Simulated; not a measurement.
# SnSe₂: zone-centre modes as displacements

A single layer of SnSe₂ with a hexagonal cell, 3.2 Å from its lowest to its highest nuclei; a = 3.802 Å in the plane. Drawn are two of the zone-centre modes. The arrows give direction and relative size of each atom's displacement. Modes computed with PBEsol by linear response (a plane-wave cutoff of 420 eV and 9 × 9 × 1 k-points).

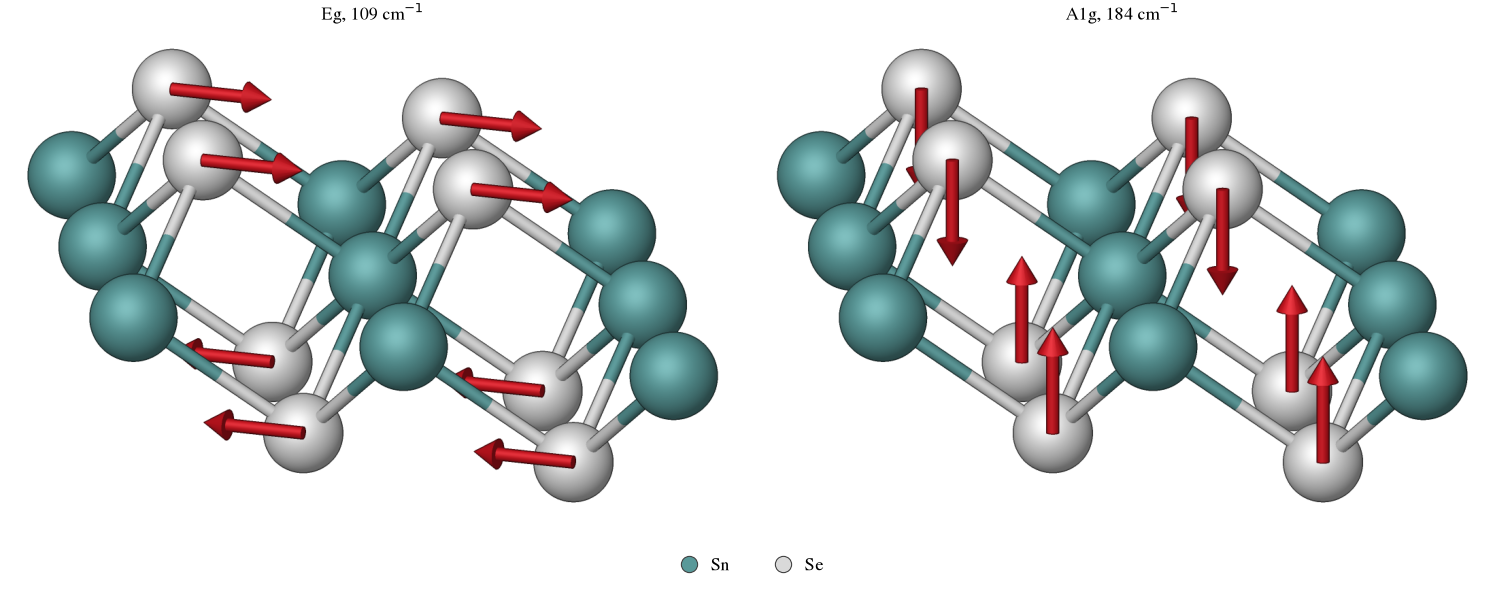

The Eg mode at 109 cm⁻¹ is twofold, so the motion can also point elsewhere; in it only Se atoms move. It is seen in Raman scattering. The A1g mode at 184 cm⁻¹: only Se atoms move. It is seen in Raman scattering.

Away from the zone centre this structure has imaginary frequencies with PBEsol, so it isn't stable at this level.

Run time: 8.9 min on 8 threads of Arm Neoverse V2, shared host (DFPT phonons and Raman tensors, PBEsol, SnSe2, 3 atoms, k-mesh 9×9×1, cutoff 420 eV).
